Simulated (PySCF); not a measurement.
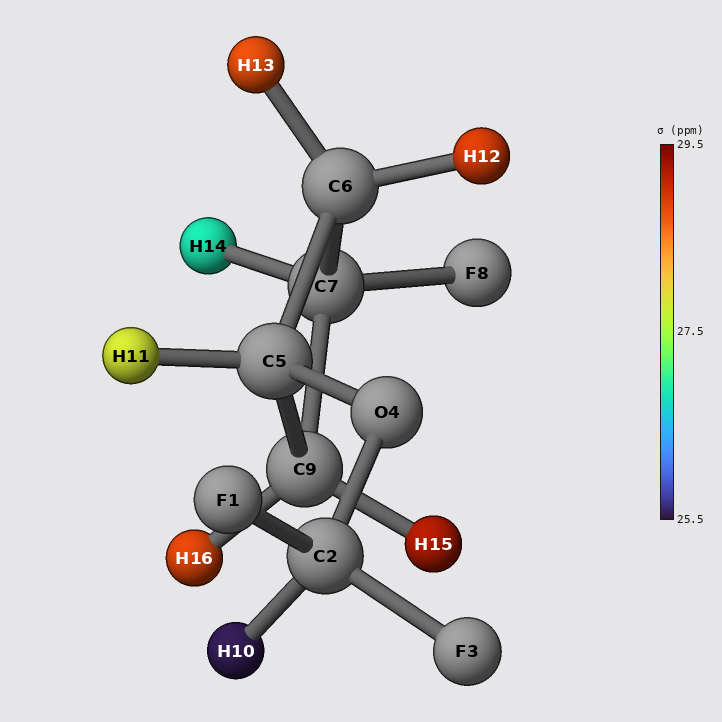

Atoms are coloured by their isotropic NMR shieldings (H only, the others grey). Geometry: an image of a reaction path computed with GFN2-xTB, not a minimum. Level of theory: GIAO PBE0/pcSseg-1 NMR shielding, non-relativistic, gas phase (PySCF 2.14.0).

Give the isotropic NMR shieldings of the H atoms atom by atom.

```tsv
atom	σ (ppm)
H10	25.57
H11	27.81
H12	28.89
H13	28.76
H14	26.87
H15	29.19
H16	28.82
```

Run time: the PBE0/pcSseg-1 NMR shielding run behind this (16 atoms in its input) needed 40 s of wall time on one thread of Arm Neoverse N1, with a peak memory of 0.91 GiB. The host was shared, so the time is rough.
